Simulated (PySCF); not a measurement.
## Excited-state calculation, with input and output: GaF4 (charge −1)

GaF4, charge −1, SMILES [F][Ga-]([F])([F])[F], computed with TDA PBE0/cc-pVTZ, vertical, gas phase, core orbitals frozen in the response (PySCF 2.14.0).

The geometry comes from this level: GFN2-xTB. It belongs to a series of runs on one base structure; here: PBE0/cc-pVTZ; 1 states, TDA; guess vsap; level_shift 0.1.

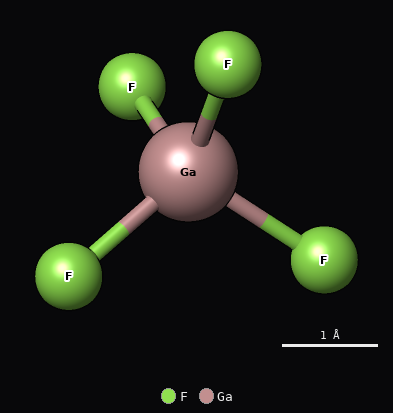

Fig. 1: The structure (ball-and-stick view, seen at a tilt). Sticks mark near contacts. Bond lengths as drawn: F–Ga 1.76 Å.

**The input**
```
{"job": {"kind": "uv", "xc": "PBE0", "basis": "cc-pVTZ", "nstates": 1, "ntriplets": 0, "tda": true, "scf": {"guess": "vsap", "level_shift": 0.1}}, "charge": -1, "multiplicity": 1}
F      1.385225     0.891794     0.633633
Ga     0.001726     0.000628    -0.003648
F      0.544910    -1.101157    -1.270815
F     -1.172437     1.134835    -0.674519
F     -0.750802    -0.923247     1.298164
```

The first line tells a small driver script what to run in PySCF; the rest is the geometry in Å.

Launch command:
```bash
OMP_NUM_THREADS=1 python <driver script> task.json out
```

**Log**
```
final grid: 59712 points
cycle   1  E = -2323.8543857919  dE = -6.053e-02  |g| = 1.305e+00  |ddm| = 5.789e+00
cycle   2  E = -2323.7630894126  dE =  9.130e-02  |g| = 1.595e+00  |ddm| = 6.754e+00
cycle   3  E = -2324.0630162439  dE = -2.999e-01  |g| = 1.251e-01  |ddm| = 3.335e+00
cycle   4  E = -2324.0655519751  dE = -2.536e-03  |g| = 1.525e-02  |ddm| = 1.581e-01
cycle   5  E = -2324.0655735694  dE = -2.159e-05  |g| = 6.574e-03  |ddm| = 6.851e-02
cycle   6  E = -2324.0655788741  dE = -5.305e-06  |g| = 4.391e-04  |ddm| = 4.135e-02
cycle   7  E = -2324.0655789156  dE = -4.150e-08  |g| = 8.875e-05  |ddm| = 8.812e-04
cycle   8  E = -2324.0655789177  dE = -2.047e-09  |g| = 2.151e-05  |ddm| = 3.399e-04
cycle   9  E = -2324.0655789178  dE = -6.912e-11  |g| = 1.349e-05  |ddm| = 5.076e-05
level shift removed, Fock matrix diagonalised once more
converged SCF energy = -2324.0655789178

Static polarisability (au): isotropic 24.635, principal 24.627 24.637 24.641

Singlet excitations
state   eV       nm        f      main configurations
  1   8.6537    143.3   0.00000   H->L 0.95
```

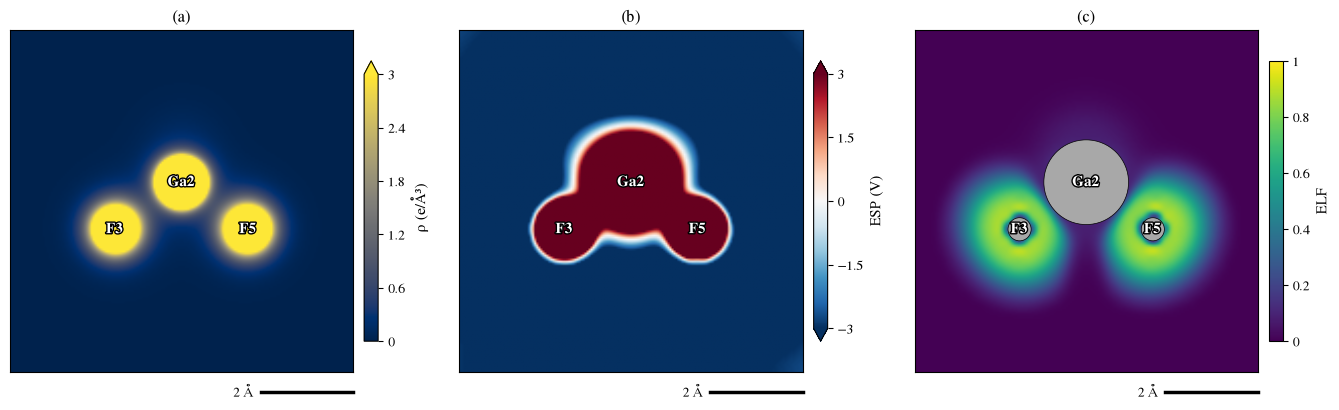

Fig. 2: (a) electron density; (b) electrostatic potential; (c) electron localisation function on the plane of atoms F3, Ga2 and F5. Grey discs, where drawn, cover atomic cores. The section cuts through Ga and F sites.

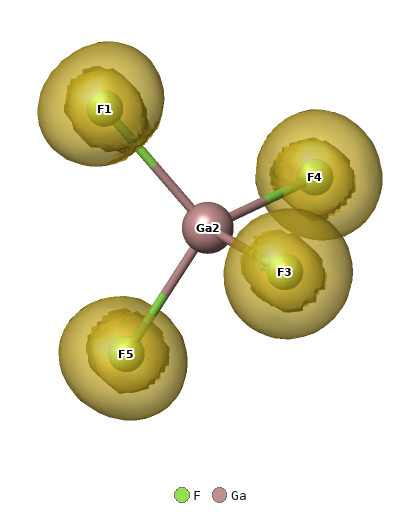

Fig. 3: Isosurface of the ELF at 0.8 (yellow), seen from the side. Only the valence region is drawn (cores and ρ < 0.01 e/Å³ removed). Values along the shortest contacts: Ga–F (1.76 Å): the ELF peaks at about 0.80 in the valence shell of F, 0.5 Å from its nucleus, and is about 0.15 at the midpoint.

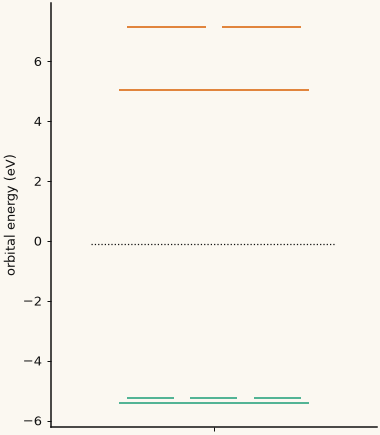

Fig. 4: Orbital energies near the frontier; the dotted line parts filled from empty levels, and levels within 0.02 eV of each other stand side by side. Highest filled −5.25 eV, lowest empty 5.05 eV, 10.30 eV apart.

**Key numbers**

```json
{"quantity": "outcome", "value": "converged"}
{"quantity": "total energy", "value": "−2324.065579 hartree"}
{"quantity": "HOMO", "value": "−5.25 eV"}
{"quantity": "LUMO", "value": "5.05 eV"}
{"quantity": "mean polarisability", "value": "24.64 a.u."}
{"quantity": "lowest excitation", "value": "8.65 eV"}
{"quantity": "hardware", "value": "1 CPU thread, shared host"}
{"quantity": "wall time", "value": "11 s"}
{"quantity": "peak memory", "value": "0.63 GiB"}
```

**Remarks**

Settings chosen away from the usual ones: PBE0/cc-pVTZ; 1 states, TDA; guess vsap; level_shift 0.1. Spin–orbit coupling is left out, which matters for the heavy atoms. The basis has no diffuse functions, and an anion's excited states can lie above the energy that detaches an electron; such roots aren't bound states.

Hardware used: one thread of Arm Neoverse V1. The machine was shared with other jobs.
